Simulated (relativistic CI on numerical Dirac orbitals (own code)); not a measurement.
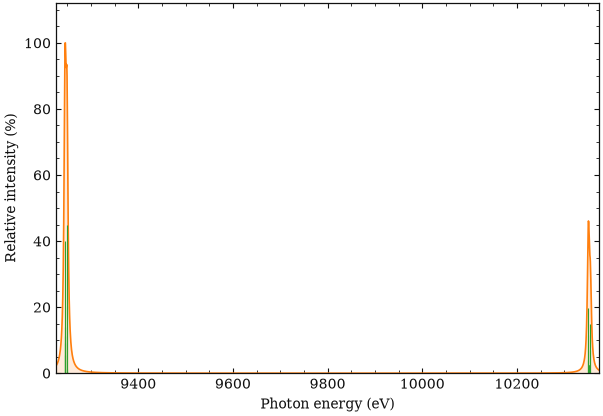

Computed core-level spectrum (absorption) of an ion of charge +3 in a field of D3d symmetry with 10Dq = 33,050, Dσ = 1,200, Dτ = 10 cm⁻¹. Sticks are the strongest transitions, on a scale of their own. Multiplet model: relativistic Dirac–Coulomb–Breit theory, one configuration a step, Slater integrals scaled by 0.8, 10 K, Voigt broadening (Lorentzian 5 eV, Gaussian 1 eV full widths), computed with a radial Dirac CI code.

Q: Identify the element and the shell or line.

A: L₂,₃ X-ray absorption of Lu³⁺ (lutetium, Z = 71), initial configuration [Xe] 4f¹⁴. The main maxima lie at 9245.7 eV (100), 9248.6 eV (93) and 10351.2 eV (46), heights in % of the largest; the centroid is at 9575.3 eV. The lower edge holds 0.70 of the intensity (branching ratio, edges parted at 9800 eV), and the core spin-orbit splitting of the orbitals is 1130 eV. The ground state has S = 0.00.

Known limits: free-ion energies, so absolute edge positions are off by a few eV from solids.
